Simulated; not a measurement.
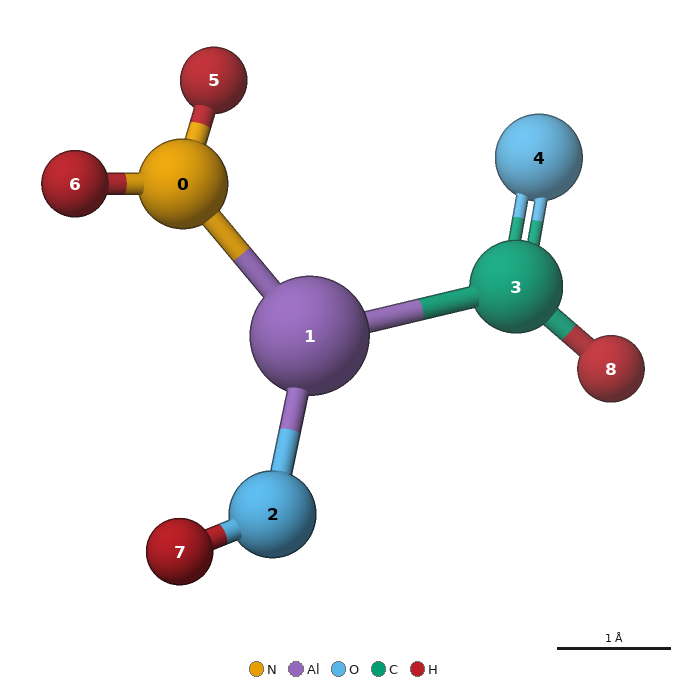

The picture shows the input geometry. Atoms are numbered from 0, in the order of the input.

Input file:

```yaml
crystal:
  periodic: [false, false, false]
  atoms:
    - {symbol: N, position_ang: [0.528652, 1.075925, 1.050019]}
    - {symbol: Al, position_ang: [-0.110547, -0.321169, 0.195173]}
    - {symbol: O, position_ang: [-0.666942, -1.753918, 0.902628]}
    - {symbol: C, position_ang: [-0.161870, -0.145447, -1.806197]}
    - {symbol: O, position_ang: [0.244497, 0.894521, -2.279217]}
    - {symbol: H, position_ang: [0.841347, 1.895695, 0.553657]}
    - {symbol: H, position_ang: [0.641530, 1.197682, 2.041840]}
    - {symbol: H, position_ang: [-0.693307, -1.958965, 1.834482]}
    - {symbol: H, position_ang: [-0.534859, -0.930722, -2.509486]}
basis:
  gaussian: {orbitals: "6-31G*"}
magnetization: {spin_polarized: true, initial_magnetization: 0}
hamiltonian: {xc: {name: revPBE}, dispersion: d4}
md: {timestep: 1 fs, n_steps: 30, ensemble: nvt_langevin, temperature: 700, initial_velocities: maxwell_boltzmann, friction: 0.01, seed: 506}
```

Command:

```sh
dft run in.yaml --threads 2 --pin off --events-out ev --progress --plain --max-ram 4352MiB
```

Output (its end):

```
mean field -13279.97150922 eV, -488.0299514759 hartree, gradient 1.6e-5 eV, S^2 0.000000; 1 other end points of the search recorded, 0 dependent functions left out
the calculation of the forces begins
reference -13279.97156196 eV, -488.0299534140 hartree; 23, 23 occupied and 64, 64 virtual orbitals, 997 factors
md step    30: t =    30.00 fs  T =   417.4 K  F+E_penalty+E_count = -13280.40189076 eV  E_kin = 0.485615 eV  (33 SCF iters, 5 dispersion substeps)
Total energy: -13280.40194350 eV, -488.0457696437 hartree
Atom 0 at     0.522874     1.144054     1.174761 Å, force    -3.140473    -2.043886    -2.771941 eV/Å
Atom 1 at    -0.095014    -0.367467     0.209572 Å, force    -0.107391     0.080749     1.795685 eV/Å
Atom 2 at    -0.829936    -1.720899     1.154549 Å, force     1.204084     0.351886    -3.683002 eV/Å
Atom 3 at    -0.156349    -0.283184    -1.809289 Å, force     0.106242     1.233857    -0.728542 eV/Å
Atom 4 at     0.268673     0.802654    -2.276705 Å, force    -0.417509    -1.284649     0.466816 eV/Å
Atom 5 at     0.897780     1.876145     0.639184 Å, force     0.544106     1.561780    -1.357626 eV/Å
Atom 6 at     1.125723     1.021172     1.900207 Å, force     2.171187    -0.713579     3.194969 eV/Å
Atom 7 at    -1.035413    -1.515200     2.032372 Å, force    -0.624663     0.648569     2.819938 eV/Å
Atom 8 at    -0.616269    -1.039146    -2.530645 Å, force     0.264417     0.165272     0.263704 eV/Å
Dipole moment:     0.156321    -0.036546     0.308290 e Å
```

The calculation finished and met its thresholds.

The run behind this (9 atoms in its input) took 78 s of wall time on 2 threads of Intel Xeon Platinum 8259CL. The host was shared, so the time is rough. The program was a development build.
